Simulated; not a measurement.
## Electronic structure of C2H7AlO2 (SMILES C[CH2][Al]([OH])[OH]) in real space

| atom | x (Å) | y (Å) | z (Å) |
| --- | --- | --- | --- |
| C | 0.3753 | 0.3735 | -0.9898 |
| C | 1.3988 | 0.5251 | 0.1348 |
| Al | -1.3649 | 1.1850 | -0.6852 |
| O | -2.4950 | 1.1917 | -1.9608 |
| O | -1.6988 | 1.8528 | 0.8467 |
| H | 0.7688 | 0.7837 | -1.9376 |
| H | 0.1961 | -0.6955 | -1.2097 |
| H | 1.0325 | 0.0974 | 1.0810 |
| H | 2.3534 | 0.0266 | -0.1025 |
| H | 1.6265 | 1.5831 | 0.3394 |
| H | -3.3866 | 1.5391 | -1.9687 |
| H | -2.4971 | 2.2803 | 1.1554 |

Geometry: PBE0-D3(BJ)/def2-SVP.

Theory: isolated molecule in a Gaussian basis; Kohn-Sham density functional theory, functional PBE0.

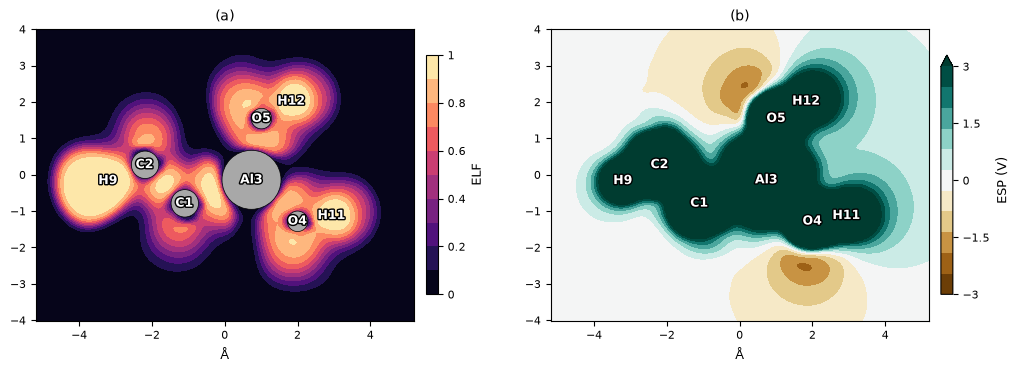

Figure 1. (a) ELF; (b) electrostatic potential on the plane of atoms C1, Al3 and O4. Grey discs cover the atomic cores in the ELF map.

### What do the fields say about this system?

The plane passes through C, Al, O and H nuclei.
C–C (1.53 Å): the ELF peaks at about 0.95 between the atoms: localised, covalent bonding.
Al–O (1.70 Å): the ELF peaks at about 0.90 in the valence shell of O, 0.6 Å from its nucleus, and is about 0.40 at the midpoint.
C–Al (1.94 Å): the ELF peaks at about 0.95 between the atoms; a polar covalent bond.
O–H (0.96 Å): the ELF climbs to about 1 towards the hydrogen, as it does in any bond to H (a covalent bond by its length).
C–H (1.10 Å): the ELF climbs to about 1 towards the hydrogen (a covalent bond by its length).
The ELF also peaks beside O4 and O5, away from the bonds: lone-pair regions.
In this plane, outside the dense part of the molecule, the potential is most negative (−2.0 V) near O4.

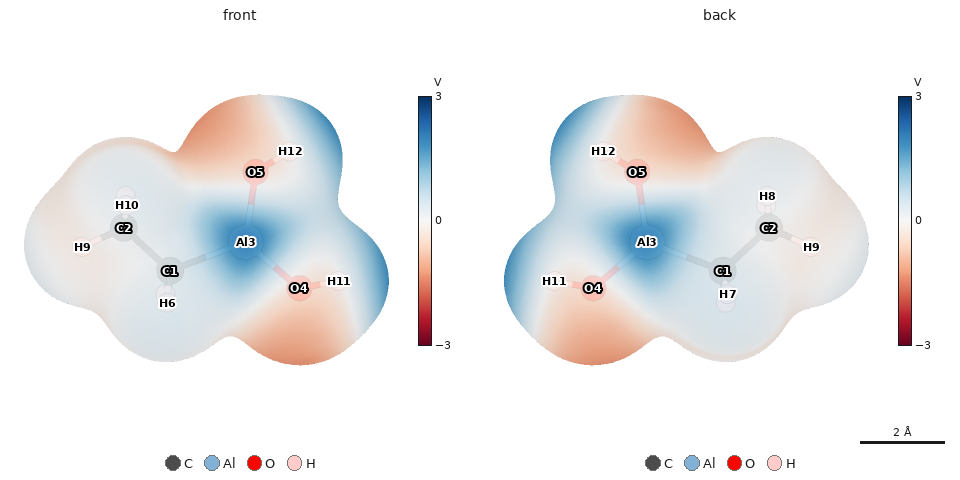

Figure 2. The electrostatic potential painted on the density surface at 0.001 e/bohr³, seen from the front and from behind; red is negative and blue positive.

### Where is the surface potential most negative and most positive?

The most negative region (about −1.3 V) lies over O4 and O5, the most positive (about +2.0 V) over Al3.

### What dipole moment does the calculation give?

Its dipole moment is 1.48 D.

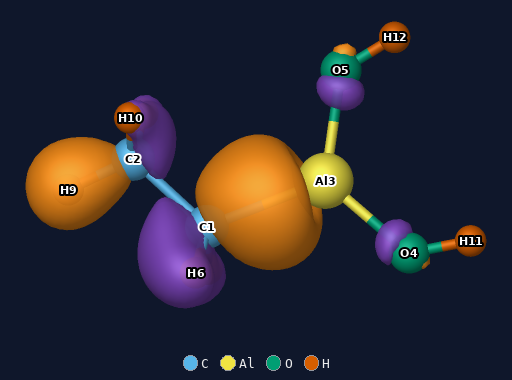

Figure 3. One frontier orbital at ±0.15 Å⁻³ᐟ² (orange and purple are the two phases), seen across its widest extent.

### Which orbital is it: HOMO or LUMO?

The HOMO, at −7.88 eV. By Hirshfeld shares it lies mainly on C1 (about 40 %), Al3 (about 20 %), C2 (about 10 %) and H9 (about 10 %).

Cost: the run behind this (12 atoms in its input) took 18 s of wall time on 2 threads of Intel Xeon at 2.5 GHz (Skylake/Cascade Lake). The command was `dft run input.yaml --threads 2 --pin off --max-ram 4350MiB --events-out events.jsonl --progress --plain --runs-dir runs`. The host was shared, and the program was a development build.
